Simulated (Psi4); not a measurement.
**Excited-state calculation, with input and output: Cl2 (part 1 of 3)**

The run: excited-state calculation of Cl2, SMILES ClCl. Method and program: CIS/aug-pcseg-2, RHF (Psi4 1.11).

The geometry comes from this level: GFN2-xTB.

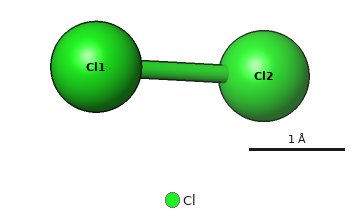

*The structure as given in the input (ball-and-stick view, seen at a tilt; atoms are numbered from 1 in the order of the input).*

Bond lengths as drawn: Cl–Cl 2.02 Å.

## Input (input.inp)
```
memory 1600 MB

molecule {
  0 1
  Cl     0.859850    -0.286310     0.440860
  Cl    -0.859850     0.286310    -0.440860
  symmetry c1
}

set {
  basis        aug-pcseg-2
  reference    rhf
  scf_type     mem_df
  tdscf_states 5
  tdscf_tda    true
  df_scf_guess false
}

e_tot, wfn = energy("td-hf", return_wfn=True)
print_variables()
```

Launched with:
```bash
psi4 -n 1 input.inp input.out
```

## The program's output
```
Psi4 1.11 release

   => Loading Basis Set <=

    Name: AUG-PCSEG-2
    Role: ORBITAL
    Keyword: BASIS

         ---------------------------------------------------------
                                   SCF
                              RHF Reference
                        1 Threads,   1525 MiB Core
         ---------------------------------------------------------

  ==> Geometry <==

    Molecular point group: c1
    Full point group: D_inf_h

    Geometry (in Angstrom), charge = 0, multiplicity = 1:

       Center              X                  Y                   Z               Mass
    ------------   -----------------  -----------------  -----------------  -----------------
         CL           1.007806022109     0.000000000000     0.000000000000    34.968852682000
         CL          -1.007806022109    -0.000000000000    -0.000000000000    34.968852682000

  Running in c1 symmetry.

  Rotational constants: A = ************  B =      0.23732  C =      0.23732 [cm^-1]
  Rotational constants: A = ************  B =   7114.62349  C =   7114.62349 [MHz]
  Nuclear repulsion =   75.873834115185900

  Charge       = 0
  Multiplicity = 1
  Electrons    = 34
  Nalpha       = 17
  Nbeta        = 17

  ==> Algorithm <==

  SCF Algorithm Type is MEM_DF.
  DIIS enabled.
  MOM disabled.
  Fractional occupation disabled.
  Guess Type is SAD.
  Energy threshold   = 1.00e-06
  Density threshold  = 1.00e-06
  Integral threshold = 1.00e-12

  ==> Primary Basis <==

  Basis Set: AUG-PCSEG-2
    Blend: AUG-PCSEG-2
    Number of shells: 32
    Number of basis functions: 100
    Number of Cartesian functions: 118
    Spherical Harmonics?: true
    Max angular momentum: 3

   => Loading Basis Set <=

    Name: (AUG-PCSEG-2 AUX)
    Role: JKFIT
    Keyword: DF_BASIS_SCF

  ==> Integral Setup <==

  DFHelper Memory: AOs need 0.022 GiB; user supplied 1.118 GiB.
  SCF_SUBTYPE=INCORE selected. In-core MEM_DF algorithm will be used.
  Using in-core AOs.

  ==> MemDFJK: Density-Fitted J/K Matrices <==

    J tasked:                   Yes
    K tasked:                   Yes
    wK tasked:                   No
    Memory [MiB]:              1144
    Algorithm:                 Core
    Schwarz Cutoff:           1E-12
    Mask sparsity (%):       0.4000
    Fitting Condition:        1E-10

   => Auxiliary Basis Set <=

  Basis Set: (AUG-PCSEG-2 AUX)
    Blend: DEF2-UNIVERSAL-JKFIT
    Number of shells: 76
    Number of basis functions: 256
    Number of Cartesian functions: 310
    Spherical Harmonics?: true
    Max angular momentum: 4

  Minimum eigenvalue in the overlap matrix is 1.1162405994E-03.
  Reciprocal condition number of the overlap matrix is 2.5048937660E-04.
    Using symmetric orthogonalization.

  ==> Pre-Iterations <==

  SCF Guess: Superposition of Atomic Densities via on-the-fly atomic UHF (no occupation information).

   -------------------------
    Irrep   Nso     Nmo
   -------------------------
     A        100     100
   -------------------------
    Total     100     100
   -------------------------

  ==> Iterations <==

                           Total Energy        Delta E     RMS |[F,P]|

   @DF-RHF iter SAD:  -918.77250942252772   -9.18773e+02   0.00000e+00
   @DF-RHF iter   1:  -918.97089499827302   -1.98386e-01   1.84822e-03 ADIIS/DIIS
   @DF-RHF iter   2:  -918.98451285060355   -1.36179e-02   7.45514e-04 ADIIS/DIIS
   @DF-RHF iter   3:  -918.98662009731811   -2.10725e-03   1.44017e-04 ADIIS/DIIS
   @DF-RHF iter   4:  -918.98683744527796   -2.17348e-04   4.05005e-05 DIIS
   @DF-RHF iter   5:  -918.98685847271076   -2.10274e-05   6.59591e-06 DIIS
   @DF-RHF iter   6:  -918.98685891835976   -4.45649e-07   6.59059e-07 DIIS
  Energy and wave function converged.

  ==> Post-Iterations <==

    Orbital Energies [Eh]
    ---------------------

    Doubly Occupied:

       1A   -104.853386     2A   -104.853384     3A    -10.610750
       4A    -10.610615     5A     -8.079560     6A     -8.079326
       7A     -8.076692     8A     -8.076692     9A     -8.076686
      10A     -8.076686    11A     -1.211342    12A     -1.018217
      13A     -0.593461    14A     -0.566889    15A     -0.566889
      16A     -0.447166    17A     -0.447166

    Virtual:

      18A      0.017384    19A      0.082975    20A      0.095538
      21A      0.095538    22A      0.099227    23A      0.114687
      24A      0.114687    25A      0.133121    26A      0.248191
      27A      0.256659    28A      0.256659    29A      0.299340
      30A      0.299340    31A      0.336245    32A      0.365740
      33A      0.365740    34A      0.390763    35A      0.390763
      36A      0.404787    37A      0.525612    38A      0.525612
      39A      0.559323    40A      0.578546    41A      0.578546
      42A      0.622798    43A      0.622798    44A      0.643941
      45A      0.643941    46A      0.691766    47A      0.691766
      48A      0.702737    49A      0.702737    50A      0.720943
      51A      0.811300    52A      0.854205    53A      0.854205
      54A      0.861492    55A      0.861492    56A      0.862366
      57A      0.934428    58A      0.934428    59A      0.962459
      60A      0.962459    61A      0.968370    62A      1.071174
      63A      1.071174    64A      1.106306    65A      1.194248
      66A      1.194248    67A      1.201970    68A      1.724615
      69A      2.288615    70A      2.288615    71A      2.443210
      72A      2.454877    73A      2.454877    74A      2.537467
      75A      2.537467    76A      2.569608    77A      2.569608
      78A      2.621556    79A      2.621556    80A      2.646709
      81A      2.646709    82A      2.697054    83A      2.697054
      84A      2.727780    85A      2.988940    86A      3.068352
      87A      3.068352    88A      3.219034    89A      3.983912
      90A      3.983912    91A      3.990868    92A      4.016726
      93A      4.016726    94A      4.058982    95A      4.058982
      96A      4.266181    97A      4.266181    98A      5.160425
      99A     33.020867   100A     34.549777

    Final Occupation by Irrep:
              A
    DOCC [    17 ]
    NA   [    17 ]
    NB   [    17 ]

  @DF-RHF Final Energy:  -918.98685891835976

   => Energetics <=

    Nuclear Repulsion Energy =             75.8738341151859004
    One-Electron Energy =               -1421.2318920123871067
    Two-Electron Energy =                 426.3711989788414485
    Total Energy =                       -918.9868589183597578

Computation Completed

Properties will be evaluated at   0.000000,   0.000000,   0.000000 [a0]

Properties computed using the SCF density matrix

 Multipole Moments:

 ------------------------------------------------------------------------------------
     Multipole            Electronic (a.u.)      Nuclear  (a.u.)        Total (a.u.)
 ------------------------------------------------------------------------------------

 L = 1.  Multiply by 2.5417464519 to convert [e a0] to [Debye]
 Dipole X            :          0.0000000            0.0000000            0.0000000
 Dipole Y            :          0.0000000            0.0000000            0.0000000
 Dipole Z            :         -0.0000000            0.0000000           -0.0000000
 Magnitude           :                                                    0.0000000

 ------------------------------------------------------------------------------------

	total time  =          1 seconds =       0.02 minutes

******************************************************************************************
**********                               WARNING                                **********
**********       The names of excited state variables changed between 1.5       **********
**********     and 1.6. For a quick solution, remove the symmetry specifier     **********
**********   from the variable name. For full details, see 'Notes on Psivars'   **********
**********                        in the documentation.                         **********
******************************************************************************************

         ---------------------------------------------------------
                         TDSCF excitation energies
         ---------------------------------------------------------

  ==> Options <==

     Residual threshold  : 1.0000e-04
     Initial guess       : denominators
     Reference           : RHF
     Solver type         : TDA (Davidson)

  ==> Requested Excitations <==

      5 singlet states with A symmetry

  ==> Seeking the lowest 5 singlet states with A symmetry

                         Generalized Davidson Solver

  ==> Options <==

    Max number of iterations        = 60
    Eigenvector tolerance           = 1.0000e-04
    Max number of expansion vectors = 1000

  => Iterations <=
                           Max[D[value]]     Max[|R|]   # vectors
  DavidsonSolver iter   1:   3.62950e-01  1.27368e-01     20
  DavidsonSolver iter   2:   5.24168e-02  4.19707e-02     25
  DavidsonSolver iter   3:   2.05889e-03  1.41583e-02     30
  DavidsonSolver iter   4:   6.34616e-05  2.04441e-03     35
  DavidsonSolver iter   5:   1.50812e-06  6.74890e-04     40
  DavidsonSolver iter   6:   6.36734e-08  8.70700e-05     45      Converged

******************************************************************************************
**********                               WARNING                                **********
**********  Length-gauge rotatory strengths are **NOT** gauge-origin invariant  **********
******************************************************************************************

                                    Excitation Energy         Total Energy        Oscillator Strength             Rotatory Strength
     #   Sym: GS->ES (Trans)        au              eV              au          au (length)    au (velocity)    au (length)    au (velocity)
    ---- -------------------- --------------- --------------- --------------- --------------- --------------- --------------- ---------------
     1        A->A (1 A)       0.15483         4.21306        -918.83203       0.0001          0.0599          0.0000          0.0000
     2        A->A (1 A)       0.15483         4.21306        -918.83203       0.0001          0.0599         -0.0000         -0.0000
     3        A->A (1 A)       0.26782         7.28772        -918.71904       0.0000          0.0000          0.0000          0.0000
     4        A->A (1 A)       0.26782         7.28772        -918.71904       0.0000          0.0000          0.0000         -0.0000
     5        A->A (1 A)       0.35150         9.56479        -918.63536       0.0000          0.0000          0.0000          0.0000

Contributing excitations
Only contributions with abs(coeff) > 1.00e-01 will be printed:

Excited State    1 (1 A):   0.15483 au   294.29 nm f = 0.0001
  Sums of squares: Xssq =  1.000000e+00
     17a  ->  18a    -0.887148 (78.703%)
     17a  ->  19a    -0.425916 (18.140%)

Excited State    2 (1 A):   0.15483 au   294.29 nm f = 0.0001
  Sums of squares: Xssq =  1.000000e+00
     16a  ->  18a     0.887148 (78.703%)
     16a  ->  19a     0.425916 (18.140%)

Excited State    3 (1 A):   0.26782 au   170.13 nm f = 0.0000
  Sums of squares: Xssq =  1.000000e+00
     15a  ->  18a    -0.878272 (77.136%)
     15a  ->  19a    -0.427072 (18.239%)

Excited State    4 (1 A):   0.26782 au   170.13 nm f = 0.0000
  Sums of squares: Xssq =  1.000000e+00
     14a  ->  18a    -0.878269 (77.136%)
     14a  ->  19a    -0.427095 (18.241%)

Excited State    5 (1 A):   0.35150 au   129.63 nm f = 0.0000
  Sums of squares: Xssq =  1.000000e+00
     15a  ->  18a    -0.111325 ( 1.239%)
     15a  ->  26a    -0.123461 ( 1.524%)
     17a  ->  22a    -0.281778 ( 7.940%)
     17a  ->  25a    -0.931518 (86.773%)

******************************************************************************************
**********                               WARNING                                **********
**********       The names of excited state variables changed between 1.5       **********
**********     and 1.6. For a quick solution, remove the symmetry specifier     **********
**********   from the variable name. For full details, see 'Notes on Psivars'   **********
**********                        in the documentation.                         **********
******************************************************************************************
```

The Psi4 run behind this (2 atoms in its input) took 3.3 s (wall time) on one thread of Intel Xeon at 2.6 GHz (Ice Lake). The host was shared with other jobs, which can slow a run.
